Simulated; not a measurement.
Consider BiAs (buckled honeycomb monolayer).

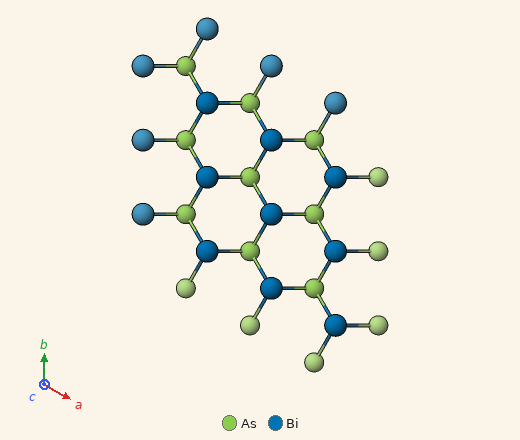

The structure (arsenic green, bismuth blue). 3×3×1 cells are drawn. Some periodic images of atoms are drawn too.

The cell holds 2 atoms: 1 As and 1 Bi. Cell: a = 3.930 Å, b = 3.930 Å, c = 26.300 Å, α = 90.0°, β = 90.0°, γ = 120.0°. Vacuum lies along c.

```
As Bi
1.0
     3.93043    0.00000    0.00000
    -1.96522    3.40385    0.00000
     0.00000    0.00000   26.30000
As Bi
1 1
Direct
  0.33333 0.66667 0.47063
  0.66667 0.33333 0.52937
```

The structure was relaxed with PBEsol. The runs that relaxed it are not among those shown. Spin-orbit coupling is left out unless a run names it.

Gaps computed with an electronic-structure code without a self-energy: PBEsol 1.12 eV, PBEsol+SOC 0.75 eV, HSE06 1.85 eV and PBE0 2.54 eV.

Question: What gap should G0W0 on PBEsol give (6×6×1 mesh, 682 empty bands, screening to 90 eV, PAW set soft_1 files)?

About 1.83 eV: on its mesh the run moves the gap from 1.12 eV by +0.71 eV. Among the scalar-relativistic levels given, HSE06 is nearest (+0.02 eV). Spin-orbit coupling is not in that value; its −0.37 eV at the PBEsol level would bring it to about 1.46 eV. Bands and cutoff are finite, so the gap is not at the basis limit. The miss can reach some tenths of an eV and take either sign; the mesh is an error of its own. Where an edge is built on 6p states of lead, bismuth or thallium, scalar-relativistic gaps usually stand too wide, by a few tenths to over one eV. The mesh in the plane is coarse for a sheet; gap and any exciton binding can still move on denser ones. The many-body steps are scalar-relativistic: spin-orbit coupling is not in them.

Wall times in the study that this comes from, which may hold more runs than are used here (BiAs, 2 atoms, cutoff 420 eV), all on 4 threads of Intel Xeon 6975P-C (Granite Rapids), shared host:

| run | level | k-mesh | empty bands | screening cutoff | frequencies | wall time |
| --- | --- | --- | --- | --- | --- | --- |
| SCF and bands | PBEsol | 6×6×1 | – | – | – | 2.1 s |
| G0W0 | PBEsol | 6×6×1 | 682 | 90 eV | contour deformation | 3.6 min |
| SCF and bands | HSE06 | 3×3×1 | – | – | – | 12 s |
| SCF and bands | PBEsol, spin-orbit | 6×6×1 | – | – | – | 10 s |
| SCF and bands | PBE0 | 3×3×1 | – | – | – | 11 s |

[Paths, hosts, dates, memory and timing lines, banners, echoed tables and standing remarks are left out of the program output.]

[Logs are printed without paths, hosts, clocks, repeated set-up lines and the standing remarks that a program may print on its own settings, such as how far it seeks lower states.]

[Runs of the session that timed out or met a known fault of the program may be left out.]

[Cells called generated may have been cut or substituted from an entry of the Crystallography Open Database or the Materials Project.]

[Hosts, paths, dates, database ids (printed as entryN), source tags and the programs' standing remarks are cut or masked in the printed files.]
